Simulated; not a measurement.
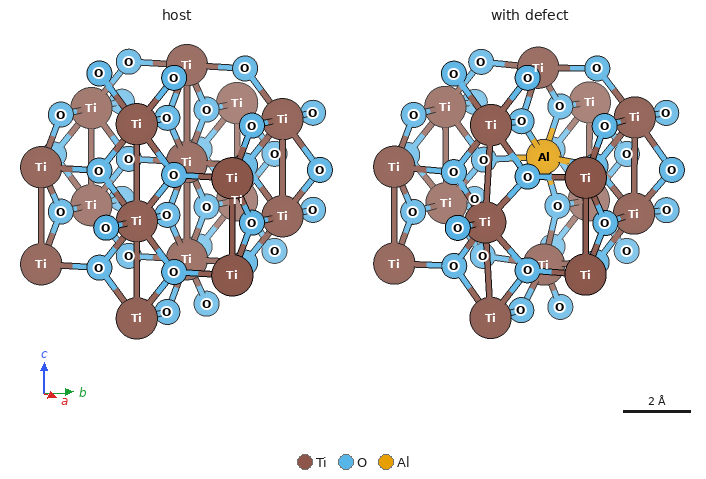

Left: perfect TiO2. Right: the same region with a pair of point defects, after relaxing the atoms in a supercell of 72 sites. A ball-and-stick model of the atoms within 4.8 Å of one point, seen slightly off an axis.

Theory: DFT, PBEsol, PAW, plane waves. Set-up: plane-wave cutoff 420 eV; k-point mesh 1 × 1 × 1; mesh shifted by (0.25, 0.25, 0.25); collinear spin. Fermi-Dirac smearing of 0.01 eV. The axes drawn are those of the host's conventional cell.

Question: What kind of defect was made?

Answer: A titanium atom is replaced by aluminium and an oxygen atom is taken out (a vacancy), the two sites 1.9 Å apart.

The charge state of the cell is 0.

Question: What does the relaxation do around it?

Answer: In the host the Ti atom has 6 O at 1.94 to 1.98 Å; the Al atom ends with 5 O at 1.79 to 1.92 Å. Around the empty O site the host had 3 Ti at 1.94 to 1.98 Å; after relaxation the nearest atoms are 1 Al at 2.20 Å, 2 Ti at 2.25 to 2.28 Å, 1 O at 2.41 Å. Of the host's atoms, a titanium atom moves furthest from its site, by 0.31 Å. The Al atom itself moves 0.27 Å from where it was put. The cell's net moment is 1.00 μB.

The PBEsol relaxation behind this (71 atoms in its input) needed 12 s on one NVIDIA GB200 GPU, with 8 threads of Arm Neoverse V2. Command: `dft run in.yaml --threads 8 --pin off --max-ram 118750MiB --runs-dir r --events-out ev --progress --plain --backend cuda --devices 0, --max-vram 170GiB`. The machine was shared, so the time is rough. The program was a development build.
